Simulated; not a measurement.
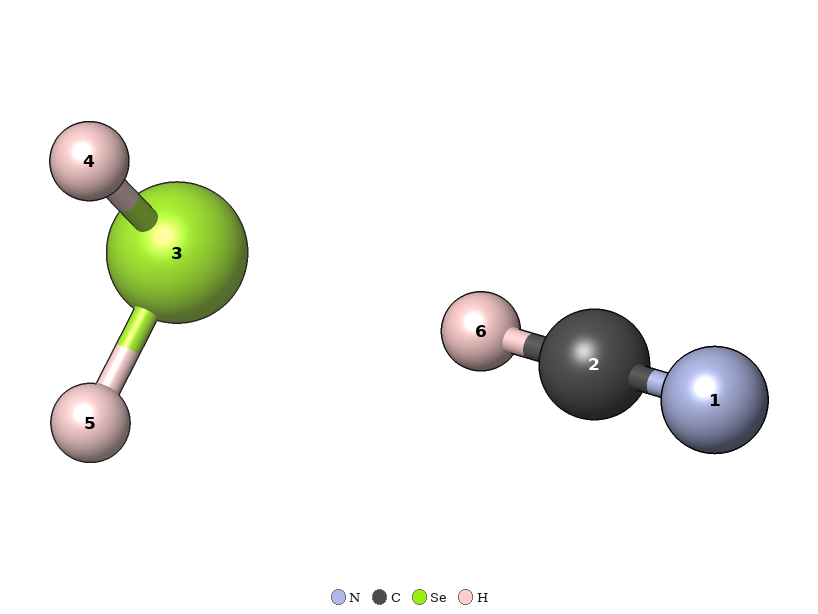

The geometry was computed by an optimisation with PBE0-D4/def2-TZVP. No frequency run is at hand to confirm it as a minimum.

Question: What is the geometry at C2?

Answer: C2 has 2 neighbours (N1 at 1.15, H6 at 1.08 Å); the arrangement is linear.

Question: How are the neighbours of atom 3 arranged?

Answer: Se3 has 2 neighbours (H4 at 1.47, H5 at 1.47 Å); the arrangement is bent.

Run time: the PBE0-D4/def2-TZVP run behind this (6 atoms in its input) took 20 s of wall time on 2 threads of Arm Neoverse V1. The host was shared with other jobs. The program was a development build.
